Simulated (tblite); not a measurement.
## Frequency calculation, with input and output: C$_{2}$H$_{3}$AlOS

C$_{2}$H$_{3}$AlOS, SMILES [OH][AlH][C]#CS, computed with GFN1-xTB, R-SCC (tblite 0.8.0).

The geometry was optimised with GFN1-xTB.

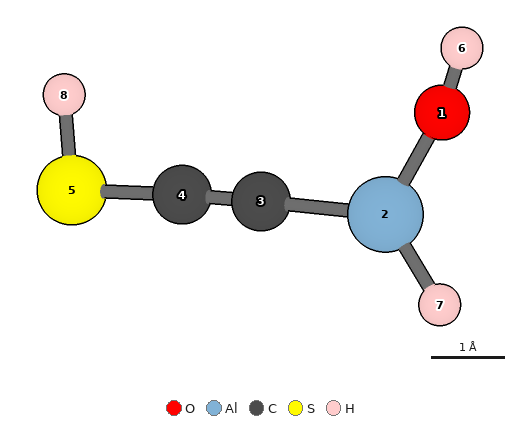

*The structure as given in the input (ball-and-stick view, seen at a tilt; atoms are numbered from 1 in the order of the input). Sticks mark near contacts.*

Bond lengths as drawn: Al–C 1.92 Å, Al–H 1.50 Å, Al–O 1.68 Å, C–C 1.22 Å, C–S 1.70 Å, H–O 0.95 Å and H–S 1.33 Å.

### Input file (run.py)
```python
import json
import numpy as np
from tblite.interface import Calculator
from tblite.interface import symbols_to_numbers
from ase.data import atomic_masses

symbols = list(map(str, np.loadtxt("input.xyz", skiprows=2, usecols=0, dtype=str, ndmin=1)))
numbers = np.array(symbols_to_numbers(symbols))
positions = np.loadtxt("input.xyz", skiprows=2, usecols=(1, 2, 3), ndmin=2) / 0.529177210903

calculator = Calculator("GFN1-xTB", numbers, positions, charge=0, uhf=0)
calculator.set("verbosity", 0)
calculator.set("accuracy", 0.01)
sp = calculator.singlepoint()
h = 0.005  # bohr
n = positions.size
H, D = np.zeros((n, n)), np.zeros((n, 3))
for a in range(n):
    g, d = [], []
    for sign in (1, -1):
        x = positions.ravel().copy()
        x[a] += sign * h
        calculator.update(x.reshape(-1, 3))
        y = calculator.singlepoint()
        g.append(y.get('gradient').ravel())
        d.append(y.get('dipole'))
    H[a], D[a] = (g[0] - g[1]) / (2 * h), (d[0] - d[1]) / (2 * h)
mass = np.repeat(atomic_masses[numbers], 3)
H = (H + H.T) / 2 / np.sqrt(np.outer(mass, mass))
# project out translations and rotations
com = positions - atomic_masses[numbers] @ positions / atomic_masses[numbers].sum()
T = [np.tile(v, len(numbers)) for v in np.eye(3)] + [np.cross(com, v).ravel() for v in np.eye(3)]
U, sv, _ = np.linalg.svd((np.array(T) * np.sqrt(mass)).T)
Q = U[:, (sv > 1e-3 * sv.max()).sum():]
w, V = np.linalg.eigh(Q.T @ H @ Q)
freq = np.sign(w) * np.sqrt(np.abs(w)) * 5140.487
inten = (((Q @ V).T / np.sqrt(mass)) @ D) ** 2
inten = inten.sum(axis=1) * 974.88
print(f"E = {sp.get('energy'):.8f} Eh, max gradient {np.abs(sp.get('gradient')).max():.2e} Eh/bohr")
print("mode   frequency/cm^-1   IR/(km/mol)")
for i, (v, s) in enumerate(zip(freq, inten), 1):
    print(f"{i:4d} {v:14.2f} {s:14.3f}")
zpe = freq[freq > 0].sum() / 2 / 219474.63
print(f"imaginary modes: {(freq < -10).sum()}, zero-point energy {zpe:.6f} Eh = {zpe * 2625.4996:.4f} kJ/mol")
out = {k: np.asarray(sp.get(k)).tolist() for k in ("energy", "gradient", "charges", "dipole", "orbital-energies", "orbital-occupations")}
out.update(symbols=symbols, positions=(positions * 0.529177210903).tolist(), frequencies=freq.tolist(), intensities=inten.tolist(), zpe=zpe)
json.dump(out, open("results.json", "w"))
```

### File input.xyz
```
8

O     -0.294320     2.420044    -0.591553
Al     0.881089     1.227130    -0.538078
C      0.331620    -0.511525     0.062203
C      0.000679    -1.620682     0.441371
S     -0.394863    -3.187314     0.960112
H     -1.086597     2.945186    -0.551278
H      2.243311     1.670382    -0.973122
H     -1.680928    -2.943230     1.190336
```

Machine: 1 thread of Intel Xeon @ 2.50GHz (Skylake/Cascade Lake), 189 GiB of memory available, shared host.

Command:
```bash
python run.py
```

### What the program printed
```
E = -15.51804734 Eh, max gradient 2.55e-05 Eh/bohr
mode   frequency/cm^-1   IR/(km/mol)
   1          68.55          0.475
   2          81.43         23.592
   3         100.13         10.147
   4         199.01        128.310
   5         245.40        153.467
   6         317.38          4.837
   7         321.02         18.626
   8         357.55        480.881
   9         399.30         91.848
  10         451.54         11.802
  11         635.76        244.836
  12         766.78        141.362
  13         838.25         51.684
  14         926.92         12.337
  15        1875.31        483.353
  16        2196.63        226.460
  17        2602.01        181.849
  18        3777.90         53.628
imaginary modes: 0, zero-point energy 0.036817 Eh = 96.6635 kJ/mol
```

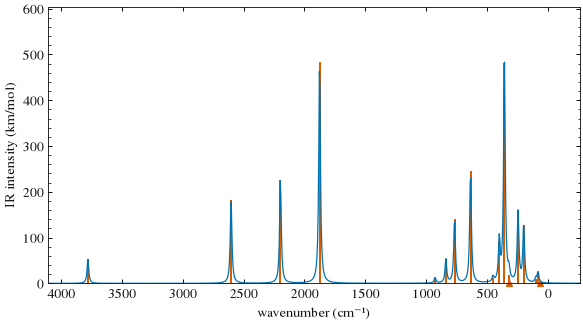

*Harmonic infrared spectrum, unscaled: sticks (degenerate modes added up, dark ones marked on the axis) with a Lorentzian envelope of 16 cm⁻¹ full width, scaled to the tallest stick.*

18 modes from 69 to 3778 cm⁻¹, none imaginary. The strongest line is at 1875 cm⁻¹ (483 km/mol).

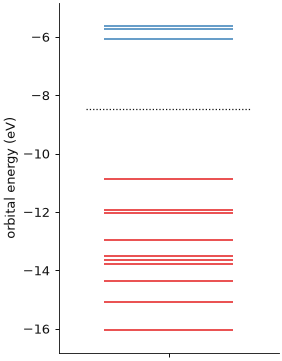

*Orbital energies near the frontier; the dotted line parts filled from empty levels, and levels within 0.02 eV of each other stand side by side.*

Highest filled −10.88 eV, lowest empty −6.07 eV, 4.81 eV apart.

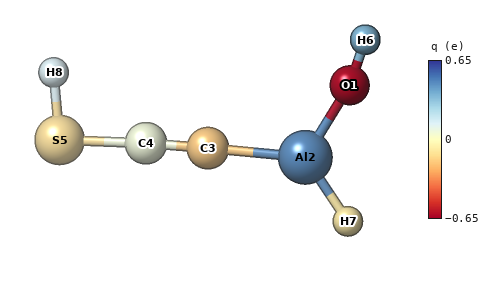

*Mulliken charges, as the colour of each atom (ball-and-stick view, seen on its broad side; atoms are numbered from 1 in the order of the input).*

By element: O −0.62, Al +0.47, C −0.19 to +0.06, S −0.13 and H −0.08 to +0.35 e.

### Summary

- outcome: converged
- total energy: −15.518047 hartree
- basis functions: 36
- largest force: 0.001 eV/Å
- HOMO: −10.88 eV
- LUMO: −6.07 eV
- zero-point energy: 0.036817 hartree
- dipole moment: 1.85 D
- wavenumbers, lowest and highest: 69 and 3778 cm⁻¹
- wall time: 1 s
- peak memory: 0.068 GiB
